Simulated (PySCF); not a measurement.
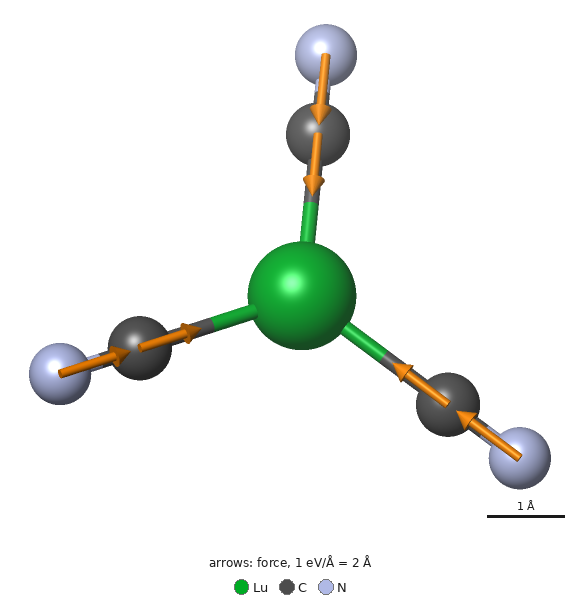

Starting geometry of LuC$_{3}$N$_{3}$ with the computed forces as orange arrows. Style: ball-and-stick. Shown from a free direction.

These are results of PySCF, RKS PBE0, Lu lcecp-1-SVP with ECP60, C def2-SVP, N def2-SVP; non-relativistic Hamiltonian with scalar-relativistic core potentials; density fitting, not measurements.

Input
```
mol = gto.M(atom='''
Lu     0.00000     0.00000    -0.00000
C      2.37973     0.00000    -0.00000
N      3.54976     0.00001    -0.00000
C     -1.18987     2.06090     0.00000
N     -1.77488     3.07418     0.00000
C     -1.18986    -2.06091    -0.00000
N     -1.77487    -3.07418    -0.00000''',
    basis={'Lu': 'lcecp-1-SVP', 'C': 'def2-SVP', 'N': 'def2-SVP'},
    ecp={'Lu': 'lcecp-1-SVP'},
    charge=0, spin=0)
mf = dft.RKS(mol, xc='PBE0')
mf.grids.atom_grid = (50, 194)  # f atoms: at least (60, 302), unpruned
mf = mf.density_fit()  # Lu AutoAux, C def2-universal-JKFIT, N def2-universal-JKFIT
mf.conv_tol = 1e-08; mf.max_cycle = 55
mf.kernel(dm0)
# quasi-Newton relaxation in Cartesian coordinates to a largest gradient under 0.00045 Eh/bohr, steps kept in the point group
```

Run as
```bash
OMP_NUM_THREADS=2 python run.py
```

What follows when this structure is relaxed?

Answer. It isn't relaxed: the largest force vector, on N atoms, is 0.52 eV/Å. The atoms end up moving mostly along the starting forces (cosine between the two patterns 1.00). Over 5 geometry steps the energy falls by 13.5 kJ/mol. Largest force component: 0.52 eV/Å at the start, 0.0015 eV/Å at the end. The largest moves after the best rigid fit, 0.093 Å, are those of N3, N5 and N7. Largest moves by element: N 0.093 Å, C 0.089 Å. Lu stays in place. Among the contacts that change: Lu1–C2 2.380 → 2.291 Å, C2–N3 1.170 → 1.166 Å. Cost: 47 s on 2 threads of Intel(R) Xeon(R) Platinum 8259CL CPU @ 2.50GHz (Skylake/Cascade Lake) (shared host), peak memory 0.91 GiB.
